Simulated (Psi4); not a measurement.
**PBE0/cc-pVDZ run of AlNH3OF (SMILES [NH2][Al]([OH])[F])**

Aim: the energy change on altering one bond length of AlNH3OF at PBE0/cc-pVDZ, from 2 runs. 

The calculation is run with Psi4 1.11.

**1. The system as given**

AlNH3OF: 7 atoms, total charge 0, spin state singlet. SMILES: `[NH2][Al]([OH])[F]`. The shape is that of a PBE0-D4/def2-TZVP optimisation. This is one conformer, not always the lowest.

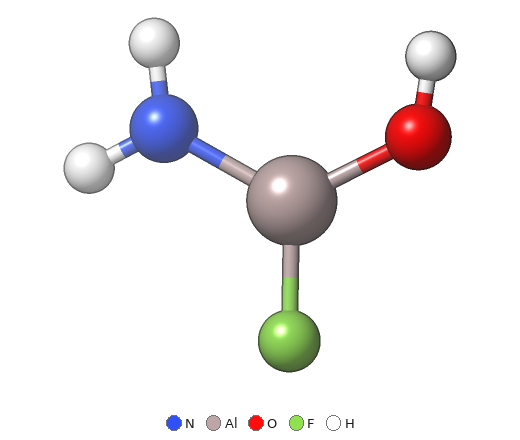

Viewed from a chosen angle; nitrogen blue, aluminium light grey, oxygen red, fluorine green, hydrogen white.

**2. The energy at PBE0/cc-pVDZ**

calc.inp

```
memory 2200 mb

molecule m {
  0 1
  N     -1.07676595     1.75139817    -1.00306663
  Al    -0.25190049    -1.19052746     0.28686043
  O      2.58590123    -1.89766297     1.54768570
  F     -2.39163738    -3.44326997     0.27684488
  H     -2.78394453     2.13576847    -1.74818564
  H      0.05593589     3.27357257    -1.10870232
  H      3.97825144    -0.75778018     1.66201413
  units bohr
  symmetry c1
}

set {
  basis                cc-pVDZ
  puream               true
  e_convergence        1e-09
  d_convergence        1e-08
  scf_type             pk
  dft_radial_points    99
  dft_spherical_points 590
}

energy_value, wavefunction = energy("pbe0", return_wfn=True)
oeprop(wavefunction, "DIPOLE", "QUADRUPOLE", "MAYER_INDICES")
```

Launch:

```
$ psi4 calc.inp calc.out -n 1
```

calc.out:

```text
Psi4 1.11 release

   => Loading Basis Set <=

    Name: CC-PVDZ
    Role: ORBITAL
    Keyword: BASIS

         ---------------------------------------------------------
                                   SCF
                              RKS Reference
                        1 Threads,   2098 MiB Core
         ---------------------------------------------------------

  ==> Geometry <==

    Molecular point group: c1
    Full point group: C1

    Geometry (in Bohr), charge = 0, multiplicity = 1:

       Center              X                  Y                   Z               Mass
    ------------   -----------------  -----------------  -----------------  -----------------
         N           -0.764231106900     3.000476368385    -1.287927473838    14.003074004430
         AL           0.060634353100     0.058550738385     0.001999586162    26.981538530000
         O            2.898436073100    -0.648584771615     1.262824856162    15.994914619570
         F           -2.079102536900    -2.194191771615    -0.008015963838    18.998403162730
         H           -2.471409686900     3.384846668385    -2.033046483838     1.007825032230
         H            0.368470733100     4.522650768385    -1.393563163838     1.007825032230
         H            4.290786283100     0.491298018385     1.377153286162     1.007825032230

  Running in c1 symmetry.

  Rotational constants: A =      0.22055  B =      0.20745  C =      0.10690 [cm^-1]
  Rotational constants: A =   6611.77726  B =   6219.08891  C =   3204.71204 [MHz]
  Nuclear repulsion =  160.681135616105109

  Charge       = 0
  Multiplicity = 1
  Electrons    = 40
  Nalpha       = 20
  Nbeta        = 20

  ==> Algorithm <==

  SCF Algorithm Type is PK.
  DIIS enabled.
  MOM disabled.
  Fractional occupation disabled.
  Guess Type is SAD.
  Energy threshold   = 1.00e-09
  Density threshold  = 1.00e-08
  Integral threshold = 1.00e-12

  ==> Primary Basis <==

  Basis Set: CC-PVDZ
    Blend: CC-PVDZ
    Number of shells: 35
    Number of basis functions: 75
    Number of Cartesian functions: 79
    Spherical Harmonics?: true
    Max angular momentum: 2

  ==> DFT Potential <==

   => LibXC <=

    Version 7.1.2

   => Composite Functional: PBE0 <=

    PBE0 Hyb-GGA Exchange-Correlation Functional

    Deriv               =              1
    GGA                 =           TRUE
    Meta                =          FALSE

    Exchange Hybrid     =           TRUE
    MP2 Hybrid          =          FALSE

   => Exchange Functionals <=

    0.7500   Perdew, Burke & Ernzerhof

   => Exact (HF) Exchange <=

    0.2500               HF

   => Correlation Functionals <=

    1.0000   Perdew, Burke & Ernzerhof

   => LibXC Density Thresholds  <==

    XC_HYB_GGA_XC_PBEH:  1.00E-15

   => Molecular Quadrature <=

    Radial Scheme          =       TREUTLER
    Pruning Scheme         =           NONE
    Nuclear Scheme         =       TREUTLER

    Blocking Scheme        =         OCTREE
    BS radius alpha        =              1
    Pruning alpha          =              1
    Radial Points          =             99
    Spherical Points       =            590
    Total Points           =         391252
    Total Blocks           =           2828
    Max Points             =            256
    Max Functions          =             75
    Weights Tolerance      =       1.00E-15

  ==> Integral Setup <==

  Using in-core PK algorithm.
   Calculation information:
      Number of atoms:                   7
      Number of AO shells:              35
      Number of primitives:            131
      Number of atomic orbitals:        79
      Number of basis functions:        75

      Integral cutoff                 1.00e-12
      Number of threads:                 1

  Performing in-core PK
  Using 8125350 doubles for integral storage.
  We computed 188762 shell quartets total.
  Whereas there are 198765 unique shell quartets.

  ==> DiskJK: Disk-Based J/K Matrices <==

    J tasked:                  Yes
    K tasked:                  Yes
    wK tasked:                  No
    Memory [MiB]:              910
    Schwarz Cutoff:          1E-12

  Cached 100.0% of DFT collocation blocks in 0.648 [GiB].

  Minimum eigenvalue in the overlap matrix is 1.5518661290E-02.
  Reciprocal condition number of the overlap matrix is 3.4325959945E-03.
    Using symmetric orthogonalization.

  ==> Pre-Iterations <==

  SCF Guess: Superposition of Atomic Densities via on-the-fly atomic UHF (no occupation information).

   -------------------------
    Irrep   Nso     Nmo
   -------------------------
     A         75      75
   -------------------------
    Total      75      75
   -------------------------

  ==> Iterations <==

                        Total Energy        Delta E     RMS |[F,P]|

   @RKS iter SAD:  -472.93671691468376   -4.72937e+02   0.00000e+00
   @RKS iter   1:  -473.41216009419850   -4.75443e-01   1.42185e-02 DIIS/ADIIS
   @RKS iter   2:  -472.92650583976746    4.85654e-01   1.97103e-02 DIIS/ADIIS
   @RKS iter   3:  -473.85753744851286   -9.31032e-01   9.43726e-04 DIIS/ADIIS
   @RKS iter   4:  -473.85872305844202   -1.18561e-03   7.24080e-04 DIIS/ADIIS
   @RKS iter   5:  -473.85974610221450   -1.02304e-03   1.56558e-04 DIIS/ADIIS
   @RKS iter   6:  -473.85980478463932   -5.86824e-05   2.10170e-05 DIIS
   @RKS iter   7:  -473.85980515035459   -3.65715e-07   1.51260e-05 DIIS
   @RKS iter   8:  -473.85980565317277   -5.02818e-07   9.98235e-07 DIIS
   @RKS iter   9:  -473.85980565526779   -2.09502e-09   7.71820e-08 DIIS
   @RKS iter  10:  -473.85980565528507   -1.72804e-11   1.11960e-08 DIIS
   @RKS iter  11:  -473.85980565528598   -9.09495e-13   1.78004e-09 DIIS
  Energy and wave function converged.

  ==> Post-Iterations <==

   Electrons on quadrature grid:
      Ntotal   =   40.0000005233 ; deviation = 5.233e-07

    Orbital Energies [Eh]
    ---------------------

    Doubly Occupied:

       1A    -56.186150     2A    -24.731673     3A    -19.201534
       4A    -14.369604     5A     -4.204082     6A     -2.736125
       7A     -2.733666     8A     -2.732029     9A     -1.163082
      10A     -1.002262    11A     -0.854990    12A     -0.524064
      13A     -0.496197    14A     -0.458906    15A     -0.424495
      16A     -0.406327    17A     -0.394398    18A     -0.347788
      19A     -0.336139    20A     -0.274613

    Virtual:

      21A     -0.003316    22A      0.041290    23A      0.078846
      24A      0.086361    25A      0.134791    26A      0.142203
      27A      0.169901    28A      0.236194    29A      0.273812
      30A      0.321148    31A      0.337696    32A      0.361576
      33A      0.382134    34A      0.468088    35A      0.579765
      36A      0.595810    37A      0.648096    38A      0.726239
      39A      0.773374    40A      0.820843    41A      0.917184
      42A      0.993546    43A      1.034926    44A      1.133924
      45A      1.165457    46A      1.260499    47A      1.265410
      48A      1.327170    49A      1.364706    50A      1.390643
      51A      1.442361    52A      1.511266    53A      1.514570
      54A      1.688154    55A      1.802448    56A      1.967124
      57A      2.025160    58A      2.087852    59A      2.139064
      60A      2.169987    61A      2.257813    62A      2.391622
      63A      2.431309    64A      2.665889    65A      2.768617
      66A      2.801024    67A      2.939131    68A      2.956320
      69A      2.999666    70A      3.624093    71A      3.639247
      72A      3.644142    73A      3.665806    74A      3.720666
      75A      3.735437

    Final Occupation by Irrep:
              A
    DOCC [    20 ]
    NA   [    20 ]
    NB   [    20 ]

  @RKS Final Energy:  -473.85980565528598

   => Energetics <=

    Nuclear Repulsion Energy =            160.6811356161051094
    One-Electron Energy =                -977.3759793263971005
    Two-Electron Energy =                 377.3567187646503953
    DFT Exchange-Correlation Energy =     -34.5216807096444640
    Empirical Dispersion Energy =           0.0000000000000000
    VV10 Nonlocal Energy =                  0.0000000000000000
    Total Energy =                       -473.8598056552859816

Computation Completed

Properties will be evaluated at   0.000000,   0.000000,   0.000000 [a0]

Properties computed using the SCF density matrix

 Multipole Moments:

 ------------------------------------------------------------------------------------
     Multipole            Electronic (a.u.)      Nuclear  (a.u.)        Total (a.u.)
 ------------------------------------------------------------------------------------

 L = 1.  Multiply by 2.5417464519 to convert [e a0] to [Debye]
 Dipole X            :         -1.6261552            2.1020419            0.4758868
 Dipole Y            :         -3.9192011            5.2268855            1.3076844
 Dipole Z            :          0.7375004           -1.0084989           -0.2709985
 Magnitude           :                                                    1.4177260

 ------------------------------------------------------------------------------------

	total time  =         24 seconds =       0.40 minutes

Properties will be evaluated at   0.000000,   0.000000,   0.000000 [a0]
OEProp: No title given, name of density matrix used for the following properties is 'SCF density'

 Multipole Moments:

 ------------------------------------------------------------------------------------
     Multipole            Electronic (a.u.)      Nuclear  (a.u.)        Total (a.u.)
 ------------------------------------------------------------------------------------

 L = 1.  Multiply by 2.5417464519 to convert [e a0] to [Debye]
 Dipole X            :         -1.6261552            2.1020419            0.4758868
 Dipole Y            :         -3.9192011            5.2268855            1.3076844
 Dipole Z            :          0.7375004           -1.0084989           -0.2709985
 Magnitude           :                                                    1.4177260

 L = 2.  Multiply by 1.3450342976 to convert [e a0^2] to [Debye ang]
 Quadrupole XX       :       -154.2977918          134.9020822          -19.3957096
 Quadrupole XY       :         -5.1556100            5.4224223            0.2668123
 Quadrupole XZ       :        -46.4862720           46.7433008            0.2570288
 Quadrupole YY       :       -162.4350635          141.9131016          -20.5219619
 Quadrupole YZ       :         46.0978982          -45.9509018            0.1469963
 Quadrupole ZZ       :        -52.6682615           32.3415909          -20.3266705
 Traceless XX        :        -31.1640862           31.8498239            0.6857377
 Traceless YY        :        -39.3013579           38.8608434           -0.4405145
 Traceless ZZ        :         70.4654441          -70.7106673           -0.2452232

 ------------------------------------------------------------------------------------

  Mayer Bond Indices:

  Irrep: 1 Size: 7 x 7

                 1                   2                   3                   4                   5

    1     0.00000000000000     1.26294685387373     0.01907777903903     0.01157898969296     0.96404300968128
    2     1.26294685387373     0.00000000000000     1.18330664424412     1.05181622335805     0.03254564032216
    3     0.01907777903903     1.18330664424412     0.00000000000000     0.00953180241727     0.00079823892736
    4     0.01157898969296     1.05181622335805     0.00953180241727     0.00000000000000     0.00066281488794
    5     0.96404300968128     0.03254564032216     0.00079823892736     0.00066281488794     0.00000000000000
    6     0.96897695602001     0.03233879056705    -0.00003271515071     0.00072078741139     0.00891528504931
    7     0.00072174763033     0.04435657386183     0.98014819338012    -0.00021629907865     0.00004900349360

                 6                   7

    1     0.96897695602001     0.00072174763033
    2     0.03233879056705     0.04435657386183
    3    -0.00003271515071     0.98014819338012
    4     0.00072078741139    -0.00021629907865
    5     0.00891528504931     0.00004900349360
    6     0.00000000000000     0.00009837175265
    7     0.00009837175265     0.00000000000000

  Atomic Valences:

 #  #
 Irrep: 1
      1:    3.227345335937344
      2:    3.607310726226955
      3:    2.192829942857195
      4:    1.074094318688955
      5:    1.007013992361646
      6:    1.011017475649702
      7:    1.025157591039873

    Psi4 run time: 0:00:24.05
```

It took 27 s on 1 thread of AMD EPYC 7R43 (Zen 3), shared host; peak memory 1 GiB.

(Continued in part 2 of 2.)
